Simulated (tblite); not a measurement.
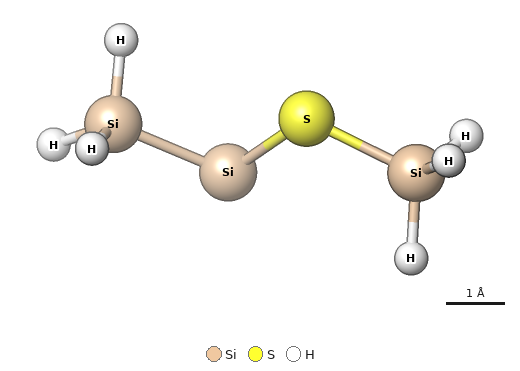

**Figure 1.** The structure as given in the input (ball-and-stick view, seen at a tilt).

## Si$_{3}$H$_{6}$S: geometry relaxation

- system: Si$_{3}$H$_{6}$S, SMILES [SiH3][Si]S[SiH3]
- method: GFN2-xTB geometry optimisation, gas phase (tblite 0.8.0)

### Input file
```
{"job": {"kind": "relax", "xc": "GFN2-xTB", "basis": "xTB"}, "charge": 0, "multiplicity": 1}
Si    -0.914200    -0.853996    -0.023387
Si    -2.671140     0.390269     0.568333
S      0.729034     0.543950    -0.179455
Si     2.633285    -0.417276    -0.287937
H     -3.945460    -0.357116     0.512950
H     -2.725528     1.547342    -0.340349
H     -2.431004     0.956064     1.902073
H      2.978278    -0.628107    -1.669314
H      3.635601     0.518241     0.291116
H      2.699137    -1.662452     0.549204
```

The first line tells a small driver script what to run in tblite; the rest is the geometry in Å.

Launched with:
```bash
OMP_NUM_THREADS=1 python <driver script> task.json out
```

### What the program printed
```
step      E/eV     max force
  0    -312.42863    1.853
  1    -312.51473    1.203
  2    -312.57945    0.470
  3    -312.60001    0.553
  4    -312.63035    0.499
  5    -312.64457    0.355
  6    -312.65846    0.313
  7    -312.66895    0.237
  8    -312.67447    0.194
  9    -312.67683    0.140
 10    -312.67799    0.131
 11    -312.67919    0.134
 12    -312.68115    0.147
 13    -312.68379    0.145
 14    -312.68651    0.151
 15    -312.68842    0.146
 16    -312.68955    0.106
 17    -312.69014    0.057
 18    -312.69053    0.067
 19    -312.69100    0.088
 20    -312.69168    0.101
 21    -312.69275    0.133
 22    -312.69416    0.131
 23    -312.69547    0.081
 24    -312.69634    0.100
 25    -312.69713    0.102
 26    -312.69845    0.175
 27    -312.70048    0.218
 28    -312.70261    0.176
 29    -312.70385    0.080
 30    -312.70442    0.071
 31    -312.70473    0.068
 32    -312.70520    0.066
 33    -312.70595    0.073
 34    -312.70691    0.081
 35    -312.70769    0.061
 36    -312.70809    0.044
 37    -312.70832    0.034
 38    -312.70846    0.029
 39    -312.70856    0.034
 40    -312.70867    0.031
 41    -312.70884    0.035
 42    -312.70913    0.051
 43    -312.70954    0.059
 44    -312.70995    0.051
 45    -312.71023    0.044
 46    -312.71047    0.041
 47    -312.71077    0.063
 48    -312.71129    0.081
 49    -312.71219    0.102
 50    -312.71330    0.103
 51    -312.71418    0.075
 52    -312.71475    0.044
 53    -312.71509    0.070
 54    -312.71543    0.062
 55    -312.71583    0.059
 56    -312.71682    0.083
 57    -312.71792    0.119
 58    -312.71966    0.133
 59    -312.72140    0.235
 60    -312.72269    0.106
 61    -312.72357    0.077
 62    -312.72418    0.074
 63    -312.72504    0.066
 64    -312.72547    0.064
 65    -312.72582    0.046
 66    -312.72594    0.029
 67    -312.72609    0.029
 68    -312.72622    0.034
 69    -312.72638    0.035
 70    -312.72655    0.028
 71    -312.72670    0.027
 72    -312.72680    0.025
 73    -312.72686    0.022
 74    -312.72694    0.020
 75    -312.72704    0.022
 76    -312.72719    0.031
 77    -312.72740    0.040
 78    -312.72763    0.039
 79    -312.72779    0.025
 80    -312.72785    0.012
 81    -312.72786    0.012
 82    -312.72788    0.013
 83    -312.72791    0.019
 84    -312.72796    0.022
 85    -312.72800    0.019
 86    -312.72803    0.013
 87    -312.72805    0.009
 88    -312.72807    0.011
 89    -312.72808    0.013
 90    -312.72810    0.011
 91    -312.72812    0.012
 92    -312.72816    0.015
 93    -312.72821    0.018
 94    -312.72828    0.026
 95    -312.72838    0.032
 96    -312.72850    0.033
 97    -312.72861    0.029
 98    -312.72875    0.033
 99    -312.72890    0.032
100    -312.72904    0.031
101    -312.72915    0.029
102    -312.72924    0.027
103    -312.72934    0.033
104    -312.72945    0.029
105    -312.72953    0.019
106    -312.72956    0.015
107    -312.72958    0.016
108    -312.72959    0.012
109    -312.72960    0.008
```

### Trajectory as extended XYZ (Å, eV, eV/Å), 10 of the 29 frames kept, from step=0 to step=109
```
10
Properties=species:S:1:pos:R:3:forces:R:3 step=0 energy=-312.42863
Si   -0.9142   -0.8540   -0.0234    0.7260  -1.6690  -0.3450
Si   -2.6711    0.3903    0.5683   -0.4350   0.9130   0.0960
S     0.7290    0.5440   -0.1795    0.3220   0.6080   0.0740
Si    2.6333   -0.4173   -0.2879    0.6840  -0.3200   0.9080
H    -3.9455   -0.3571    0.5129    0.2060   0.1670   0.0650
H    -2.7255    1.5473   -0.3403   -0.3600   0.0530   0.0750
H    -2.4310    0.9561    1.9021   -0.3180   0.0030   0.1010
H     2.9783   -0.6281   -1.6693   -0.0610  -0.1370  -0.3380
H     3.6356    0.5182    0.2911   -0.5160  -0.1680  -0.1650
H     2.6991   -1.6625    0.5492   -0.2480   0.5500  -0.4720
10
Properties=species:S:1:pos:R:3:forces:R:3 step=12 energy=-312.68115
Si   -0.8297   -0.9979   -0.0300    0.0110   0.0770   0.0440
Si   -2.5766    0.4278    0.5360    0.1000  -0.0740  -0.0340
S     0.7655    0.5455   -0.1315   -0.0010  -0.0070   0.0170
Si    2.6701   -0.4123   -0.2736   -0.0950   0.0160   0.0010
H    -3.8431   -0.3162    0.5178   -0.0360  -0.1340  -0.0470
H    -2.8281    1.5881   -0.3170   -0.0200   0.1150  -0.0510
H    -2.5135    0.9594    1.9001    0.0350   0.0530   0.0850
H     2.9451   -0.6737   -1.6778    0.0040  -0.0180  -0.0420
H     3.5838    0.5598    0.2998    0.0210   0.0270   0.0040
H     2.6144   -1.6434    0.4995   -0.0190  -0.0540   0.0220
10
Properties=species:S:1:pos:R:3:forces:R:3 step=24 energy=-312.69634
Si   -0.7732   -0.9451    0.0506    0.0250   0.0310   0.0140
Si   -2.5543    0.4511    0.5173   -0.0340   0.0010  -0.0080
S     0.7793    0.6165   -0.1191    0.0250  -0.0190   0.0000
Si    2.6345   -0.4230   -0.2720    0.1000  -0.0050  -0.0010
H    -3.7435   -0.4149    0.4471   -0.0540  -0.0260   0.0020
H    -2.8910    1.6263   -0.2952    0.0060   0.0060  -0.0040
H    -2.5229    0.9601    1.8967   -0.0170  -0.0070   0.0180
H     2.8984   -0.6950   -1.6769   -0.0280  -0.0230  -0.0460
H     3.5927    0.5202    0.2768    0.0430   0.0200   0.0230
H     2.5681   -1.6593    0.4980   -0.0650   0.0210   0.0020
10
Properties=species:S:1:pos:R:3:forces:R:3 step=36 energy=-312.70809
Si   -0.6815   -0.8238    0.1876    0.0000  -0.0230   0.0070
Si   -2.5718    0.4600    0.4998   -0.0030   0.0260   0.0300
S     0.8591    0.7247   -0.1198   -0.0140   0.0210  -0.0060
Si    2.6532   -0.4233   -0.2861    0.0150  -0.0260  -0.0140
H    -3.6875   -0.4972    0.3677    0.0010   0.0060  -0.0190
H    -2.9830    1.6390   -0.2727    0.0040  -0.0030   0.0030
H    -2.6165    0.9070    1.9031   -0.0250  -0.0050  -0.0030
H     2.8438   -0.7442   -1.6938    0.0070   0.0030  -0.0220
H     3.7110    0.4255    0.2335    0.0120   0.0380  -0.0020
H     2.4613   -1.6310    0.5039    0.0040  -0.0360   0.0260
10
Properties=species:S:1:pos:R:3:forces:R:3 step=48 energy=-312.71129
Si   -0.6695   -0.7977    0.2463   -0.0210  -0.0380   0.0330
Si   -2.5760    0.4707    0.5222   -0.0600  -0.0160  -0.0320
S     0.8774    0.7234   -0.1376    0.0170   0.0080   0.0000
Si    2.6696   -0.4380   -0.2954   -0.0700   0.0400  -0.0070
H    -3.6738   -0.4983    0.3088    0.0460   0.0210   0.0030
H    -2.9781    1.6501   -0.2551    0.0220   0.0190   0.0180
H    -2.7097    0.8908    1.9275    0.0020  -0.0070  -0.0060
H     2.8490   -0.7605   -1.7025    0.0110  -0.0340  -0.0450
H     3.7243    0.4299    0.1957    0.0350   0.0260   0.0260
H     2.4751   -1.6335    0.5133    0.0170  -0.0180   0.0100
10
Properties=species:S:1:pos:R:3:forces:R:3 step=64 energy=-312.72547
Si   -0.6193   -0.6745    0.7085   -0.0070  -0.0080  -0.0020
Si   -2.5908    0.5082    0.5487    0.0530  -0.0040   0.0350
S     0.8662    0.6607   -0.2243   -0.0070   0.0240  -0.0110
Si    2.6830   -0.4626   -0.3509    0.0090   0.0090  -0.0200
H    -3.5410   -0.4731   -0.0065   -0.0240  -0.0050  -0.0330
H    -2.9031    1.7731   -0.1277    0.0040  -0.0060  -0.0170
H    -3.0382    0.7177    1.9377    0.0040  -0.0020   0.0230
H     2.8235   -0.8674   -1.7442   -0.0070  -0.0200   0.0170
H     3.7369    0.4618    0.0378   -0.0060   0.0020   0.0120
H     2.5709   -1.6069    0.5441   -0.0200   0.0100  -0.0040
10
Properties=species:S:1:pos:R:3:forces:R:3 step=76 energy=-312.72719
Si   -0.6067   -0.6767    0.7089    0.0060  -0.0260  -0.0020
Si   -2.5812    0.4967    0.5534   -0.0150  -0.0030  -0.0090
S     0.8567    0.6721   -0.2386    0.0170   0.0060  -0.0130
Si    2.6742   -0.4534   -0.3530   -0.0050   0.0020   0.0150
H    -3.5462   -0.4634   -0.0217    0.0230   0.0100   0.0190
H    -2.8795    1.7636   -0.1251    0.0050   0.0150  -0.0020
H    -3.0224    0.7074    1.9452   -0.0080  -0.0110  -0.0010
H     2.8166   -0.8821   -1.7379    0.0050   0.0030  -0.0030
H     3.7313    0.4646    0.0444   -0.0170  -0.0040  -0.0120
H     2.5451   -1.5918    0.5476   -0.0110   0.0060   0.0070
10
Properties=species:S:1:pos:R:3:forces:R:3 step=88 energy=-312.72807
Si   -0.6029   -0.6921    0.7065    0.0020   0.0010  -0.0030
Si   -2.5710    0.4952    0.5621   -0.0060  -0.0080  -0.0030
S     0.8405    0.6623   -0.2657    0.0010   0.0060  -0.0020
Si    2.6652   -0.4501   -0.3535    0.0070  -0.0070  -0.0030
H    -3.5327   -0.4509   -0.0372   -0.0010   0.0040  -0.0020
H    -2.8396    1.7752   -0.1042   -0.0070   0.0060   0.0040
H    -3.0372    0.6867    1.9480    0.0030  -0.0010   0.0030
H     2.8225   -0.8962   -1.7316    0.0030  -0.0030   0.0040
H     3.7146    0.4802    0.0338   -0.0080  -0.0020  -0.0010
H     2.5286   -1.5734    0.5650    0.0050   0.0030   0.0030
10
Properties=species:S:1:pos:R:3:forces:R:3 step=100 energy=-312.72904
Si   -0.6061   -0.6933    0.6667   -0.0310  -0.0010   0.0030
Si   -2.5729    0.5023    0.5636    0.0050  -0.0140   0.0170
S     0.8361    0.6455   -0.3239   -0.0030   0.0240  -0.0150
Si    2.6699   -0.4548   -0.3553    0.0140  -0.0020   0.0150
H    -3.5376   -0.4149   -0.0735   -0.0010  -0.0040  -0.0040
H    -2.8562    1.8121   -0.0350    0.0040   0.0090  -0.0020
H    -3.0297    0.6236    1.9619    0.0070  -0.0010  -0.0080
H     2.8490   -0.9582   -1.7117   -0.0020   0.0020   0.0300
H     3.7004    0.5048    0.0108    0.0010  -0.0030  -0.0180
H     2.5350   -1.5303    0.6195    0.0070  -0.0090  -0.0180
10
Properties=species:S:1:pos:R:3:forces:R:3 step=109 energy=-312.72960
Si   -0.6182   -0.7068    0.6156   -0.0050  -0.0050   0.0010
Si   -2.5756    0.5040    0.5631   -0.0060  -0.0050   0.0020
S     0.8311    0.6385   -0.3582    0.0020   0.0040   0.0030
Si    2.6720   -0.4521   -0.3472    0.0020   0.0000   0.0030
H    -3.5565   -0.3936   -0.0776    0.0020   0.0030  -0.0020
H    -2.8595    1.8299   -0.0002    0.0020  -0.0010   0.0010
H    -3.0062    0.5947    1.9719    0.0020   0.0020  -0.0040
H     2.8683   -0.9902   -1.6864   -0.0030  -0.0010  -0.0050
H     3.6926    0.5248   -0.0019    0.0030   0.0000  -0.0040
H     2.5400   -1.5123    0.6441    0.0010   0.0030   0.0030
```

### Key numbers

| quantity | value |
| --- | --- |
| outcome | converged |
| total energy | −312.7296 eV |
| hardware | 1 CPU thread, shared host |
| wall time | 2.3 s |
| peak memory | 0.17 GiB |

Hardware used: one thread of Arm Neoverse V1. The machine was shared with other jobs.
